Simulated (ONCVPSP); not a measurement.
**Pseudopotential generation for aluminium: ONCV, LDA (Perdew-Wang 92)**

Task: generate the file, and judge it by its errors in other configurations, its logarithmic derivatives, its ghosts and its cutoff.

Method: ONCVPSP 4.0.1.1 (patched build), LDA (Perdew-Wang 92), scalar-relativistic.

### Step 1. The design

The settings as typed:

```
element                 : aluminium (Al, Z = 13)
type                    : optimised norm-conserving Vanderbilt (ONCV)
frozen core             : [Ne]
valence charge          : 3
reference configuration : 3s2 3p1
partial waves           : 3s: rc 2.00 bohr, ncon 4, nbas 7, qcut 3 1/bohr, 2 projectors, debl 0.7 Ha; 3p: rc 2.35 bohr, ncon 4, nbas 8, qcut 4 1/bohr, 1 projector; d scattering state at 0.32 Ha: rc 1.80 bohr, ncon 3, nbas 6, qcut 5.1 1/bohr, 2 projectors, debl 3.1 Ha
local potential         : polynomial inside 1.75 bohr (lpopt 3, dvloc0 3 Ha)
core correction         : not asked for
```

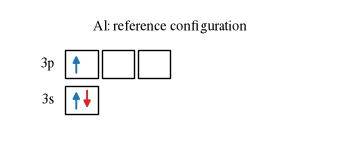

The outer shells as boxes. The arrows follow Hund's rule for the drawing; the calculation itself is spin-unpolarised.

An earlier all-electron run gives the scale for the radii.

All-electron outer shells of the reference configuration (LDA (PZ), scalar-relativistic, ld1.x):

```csv
shell,level (eV),outermost node (bohr),outermost maximum (bohr)
2s,-107.50,0.17,0.50
2p,-69.71,–,0.43
3s,-7.84,0.80,2.06
3p,-2.79,0.82,2.64
```

### Step 2. Generation

Al.dat reads:

```
# ATOM AND REFERENCE CONFIGURATION
# atsym  z   nc   nv     iexc    psfile
  Al 13.00    3    2  -001012      upf
#
#   n    l    f
    1    0    2.00
    2    0    2.00
    2    1    6.00
    3    0    2.00
    3    1    1.00
#
# PSEUDOPOTENTIAL AND OPTIMIZATION
# lmax
    2
#
#   l,   rc,      ep,       ncon, nbas, qcut
    0    2.00    0.00    4    7    3.00
    1    2.35    0.00    4    8    4.00
    2    1.80    0.32    3    6    5.10
#
# LOCAL POTENTIAL
# lloc, lpopt,  rc(5),   dvloc0
    4    3    1.75    3.00
#
# VANDERBILT-KLEINMAN-BYLANDER PROJECTORs
# l, nproj, debl
    0    2    0.70
    1    1    1.60
    2    2    3.10
#
# MODEL CORE CHARGE
# icmod, fcfact, rcfact
    0    0.00    0.00
#
# LOG DERIVATIVE ANALYSIS
# epsh1, epsh2, depsh
   -2.00    5.00    0.02
#
# OUTPUT GRID
# rlmax, drl
    6.00    0.01
#
# TEST CONFIGURATIONS
# ncnf
    4
# nvcnf
#   n    l    f
    2
    3    0    2.00
    3    1    0.00
#
    2
    3    0    1.00
    3    1    0.00
#
    2
    3    0    2.00
    3    1    0.50
#
    2
    3    0    1.00
    3    1    1.00
#
```

Started as:

```sh
$ oncvpsp.x < Al.dat > Al.out
```

Output in Al.out (without the consistency checks and plot data):

```text
ONCVPSP  (Optimized Norm-Conservinng Vanderbilt PSeudopotential)
scalar-relativistic version 4.0.1.1, modified

#   n    l    f        energy (Ha)
    1    0    2.00    -5.5281940E+01
    2    0    2.00    -3.9508576E+00
    2    1    6.00    -2.5622893E+00
    3    0    2.00    -2.8775247E-01
    3    1    1.00    -1.0230788E-01

Reference configufation results
  iterations    24
  all-electron total energy (Ha)   -2.41766020D+02

Begin loop to  construct optimized pseudo wave functions
and semi-local pseudopoentials for all angular momenta

   Wellstate for l =  0  n =  4
     eigenvalue =   0.4122
     asymptotic potential =   0.9122
     half-point radius =  4.9294

Calculating optimized projector #   1

 for l=   0

    Fraction of norm inside rc  0.332483
    Optimizing pswf for qcut=   3.00 a_B^-1,  ecut=   4.51 Ha
    Residual kinetic energy error=  2.81D-03 Ha

    Energy error per electron        Cutoff
         Ha          eV             Ha
         0.01000     0.27211        3.21
         0.00100     0.02721        8.41
         0.00010     0.00272       25.32
         0.00001     0.00027       30.75

Calculating optimized projector #   2

 for l=   0

    Fraction of norm inside rc  0.187735
    Optimizing pswf for qcut=   3.00 a_B^-1,  ecut=   4.51 Ha
    Residual kinetic energy error=  4.35D-03 Ha

    Energy error per electron        Cutoff
         Ha          eV             Ha
         0.01000     0.27211        3.69
         0.00100     0.02721        7.24
         0.00010     0.00272       25.76
         0.00001     0.00027       42.89

Calculating optimized projector #   1

 for l=   1

    Fraction of norm inside rc  0.254928
    Optimizing pswf for qcut=   3.99 a_B^-1,  ecut=   7.97 Ha
    Residual kinetic energy error=  4.54D-06 Ha

    Energy error per electron        Cutoff
         Ha          eV             Ha
         0.01000     0.27211        1.29
         0.00100     0.02721        2.16
         0.00010     0.00272        4.67
         0.00001     0.00027        7.22

   Wellstate for l =  2  n =  3
     eigenvalue =   0.3200
     asymptotic potential =   0.8200
     half-point radius =  4.1821

   Wellstate for l =  2  n =  5
     eigenvalue =   3.4200
     asymptotic potential =   3.9200
     half-point radius =  3.2829

Calculating optimized projector #   1

 for l=   2

    Fraction of norm inside rc  0.143235
    Optimizing pswf for qcut=   5.11 a_B^-1,  ecut=  13.05 Ha
    Residual kinetic energy error=  1.77D-04 Ha

    Energy error per electron        Cutoff
         Ha          eV             Ha
         0.01000     0.27211        6.00
         0.00100     0.02721       10.16
         0.00010     0.00272       14.92
         0.00001     0.00027       41.51

Calculating optimized projector #   2

 for l=   2

    Fraction of norm inside rc  0.168303
    Optimizing pswf for qcut=   5.11 a_B^-1,  ecut=  13.05 Ha
    Residual kinetic energy error=  2.33D-02 Ha

    Energy error per electron        Cutoff
         Ha          eV             Ha
         0.01000     0.27211       15.13
         0.00100     0.02721       44.57
         0.00010     0.00272       58.06
         0.00001     0.00027       98.12

Construct Vanderbilt / Kleinmman-Bylander projectors

B matrix Hermiticity error, ll=   0
   1   2    2.1860E-05

  Orthonormal projector coefficients  2.8754E+00  5.0609E-01

B matrix Hermiticity error, ll=   2
   1   2   -5.2278E-05

  Orthonormal projector coefficients -4.6757E+00 -1.3886E+00

Pseudoatom total energy   -1.946028

Diagnostic tests using Vanderbilt-Kleinman-Bylander pseudopotentials
  1 or more projectors used as specified by nproj input data

   l    rcore       rmatch      e in        delta e   norm test  slope test

   0   2.0089061   2.0699009  -0.2877525  -0.0000009   1.0000172   1.0002921
   0   2.0089061   2.0699009   0.4122475   0.0000012   1.0000746   1.0000746

   1   2.3610496   2.4327362  -0.1023079   0.0000001   1.0000014   0.9999941

   2   1.8038316   1.8585998   0.3200000  -0.0000875   0.9999969   0.9999969
   2   1.8038316   1.8585998   3.4200000  -0.0000934   1.0001858   1.0001858

 Testing for bound ghosts
   n   l    E NL Schr. Eq   E Basis Diag.   E Cutoff

   1   0       -0.287753       -0.281804     46.21

       1                       -0.219416     39.55  WARNING - GHOST(-)
   2   1       -0.102308       -0.091571     39.55

 Testing for highly-localized positive-energy ghosts
       l    <radius>/rc     E Basis Diag.   E Cutoff

Test configuration 0

   n   l     f        eae           eps        diff
   1   0  2.0000  -55.28193956
   2   0  2.0000   -3.95085762
   2   1  6.0000   -2.56228932
   3   0  2.0000   -0.28775247   -0.28775336   -8.92D-07
   3   1  1.0000   -0.10230788   -0.10230778    1.06D-07

    Total energies and differences
      AE_ref= -2.41766020D+02  AE_tst= -2.41766020D+02  dif=  0.00D+00
      PS_ref= -1.94602827D+00  PS_tst= -1.94602827D+00  dif=  1.78D-15
      PSP excitation error= -1.78D-15

Test configuration 1

   n   l     f        eae           eps        diff
   1   0  2.0000  -55.59509056
   2   0  2.0000   -4.25826699
   2   1  6.0000   -2.87010140
   3   0  2.0000   -0.54817653   -0.54755778    6.19D-04

    Total energies and differences
      AE_ref= -2.41766020D+02  AE_tst= -2.41551372D+02  dif=  2.15D-01
      PS_ref= -1.94602827D+00  PS_tst= -1.73147913D+00  dif=  2.15D-01
      PSP excitation error=  9.88D-05

Test configuration 2

psatom: WARNING lschvkbb convergence error n,l,iter=   2   1  27
ea(ii),et,emin,emax -3.290268E-01 -3.413631E-01 -3.413631E-01 -3.413631E-01
run_config: WARNING for fully non-local PS atom, stg. 1
 WARNING no output for configuration 3

Test configuration 3

   n   l     f        eae           eps        diff
   1   0  2.0000  -55.42529014
   2   0  2.0000   -4.09222798
   2   1  6.0000   -2.70381688
   3   0  2.0000   -0.41075087   -0.41159238   -8.42D-04
   3   1  0.5000   -0.21235058   -0.21267726   -3.27D-04

    Total energies and differences
      AE_ref= -2.41766020D+02  AE_tst= -2.41688028D+02  dif=  7.80D-02
      PS_ref= -1.94602827D+00  PS_tst= -1.86788432D+00  dif=  7.81D-02
      PSP excitation error= -1.52D-04

Test configuration 4

psatom: WARNING lschvkbb convergence error n,l,iter=   2   1  47
ea(ii),et,emin,emax -3.240707E-01 -3.309051E-01 -3.309051E-01 -3.309051E-01
run_config: WARNING for fully non-local PS atom, stg. 1
 WARNING no output for configuration 5
```

It took 3.4 s on 1 thread of Neoverse-N1, shared host.

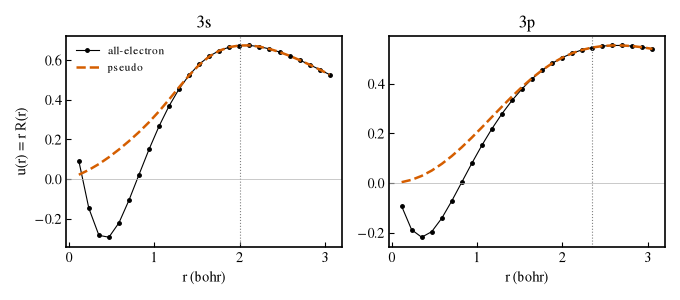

All-electron and pseudo partial waves (3s, 3p), with the matching radii dotted. The curves join 26 sampled radii.

### Step 3. The configuration tests of the same run

2 tests gave no usable energy difference (3s1 3p0; 3s1 3p1).

The tests as a table, with energies relative to 3s2 3p1.

| valence configuration | charge | ΔE all-electron (eV) | error AE − PS (meV) |
| --- | --- | --- | --- |
| 3s2 3p0 | +1 | 5.841 | +2.7 |
| 3s2 3p0.5 | +0.5 | 2.122 | -4.1 |

### Step 4. Scattering by logarithmic derivatives

Taken from the files of the generation run. The phase is arctan(r·R′/R) of the radial function R, unwrapped, with energies in Ha. A pole is an energy at which the radial function vanishes at the test radius. The pseudo phase is shifted by a multiple of π to meet the all-electron one at the reference energy. Levels narrower than the energy grid can be missing from the poles. The last column is the largest difference on the grid between −0.5 and +0.5 Ha.

| channel | radius (bohr) | reference (Ha) | poles AE | poles PS | window around the reference with phases within 0.05 rad (Ha) | largest difference near zero (rad) |
| --- | --- | --- | --- | --- | --- | --- |
| s | 2.03 | -0.29 | 1.37 | 1.37 | below 2.8 | 0.000 |
| p | 2.39 | -0.10 | 1.02 | -0.21, 1.61 | -0.2 to 0.2 | 2.945 |
| d | 1.83 | 0.32 | 2.46 | 2.46 | below 4.7 | 0.000 |

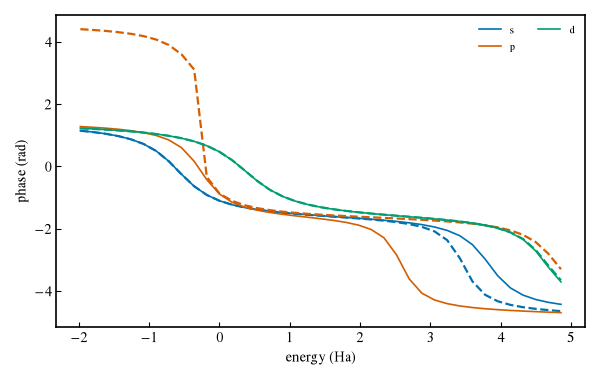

All-electron (solid) and pseudo (dashed) phases against energy.

### Step 5. Convergence and ghost test

From the same output: the cutoffs (Ha) at which the residual kinetic energy of the hardest occupied pseudo-wave falls to 1 and 0.1 mHa per electron are 8.4 Ha and 25 Ha.

The program's own ghost test: GHOST(-) flagged for p at -6.0 eV; no localised positive-energy state flagged.

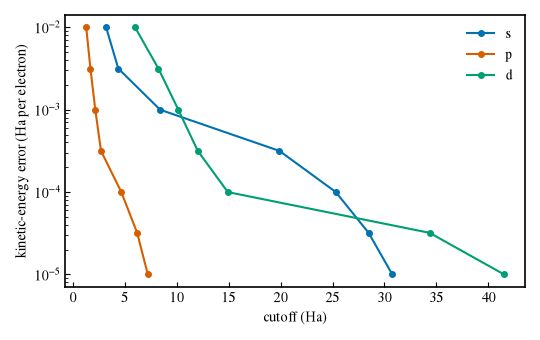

Convergence profile of the first projector's wave in each channel.

### Step 6. Outcome

| quantity | value |
| --- | --- |
| cutoffs for 1 and 0.1 mHa per electron, occupied waves | 8.4 Ha and 25 Ha |
| bound ghosts | p at -5.97 eV |
| GHOST(+) flags | none at low energy |
| largest test error (AE − PS) | -4.1 meV, for 3s2 3p0.5 (2 tests unsolved) |
| largest phase difference near zero energy, channels read | 2.945 rad |

What this shows: It has a bound ghost (p), a state that the atom doesn't have, and that rules the file out. The worst unpolarised test, 3s2 3p0.5, is off by 4.1 meV on 2.1 eV; by total energies transferability rates as very good where solved. Atomic tests can pass in spite of a ghost, since they solve only for the levels asked. Of the tests 2 gave no usable energy difference, which is a warning in itself. It counts as soft on the atom at that tolerance, with 8.4 Ha needed at the looser tolerance. The tighter tolerance needs 25 Ha, and converged work needs a cutoff nearer that. At the looser tolerance the 3s wave is the slowest; 3p needs 2 Ha. That counts occupied waves only; other projectors can need more. Near zero energy the largest phase difference among the channels read is 2.94 rad, in the p channel. A step near π is an extra or missing state, not a misfit of shape. The pseudo curves have a pole with no partner nearby in the atom's: p at -0.21 Ha. These are tests on the free atom; a crystal test is still owed.
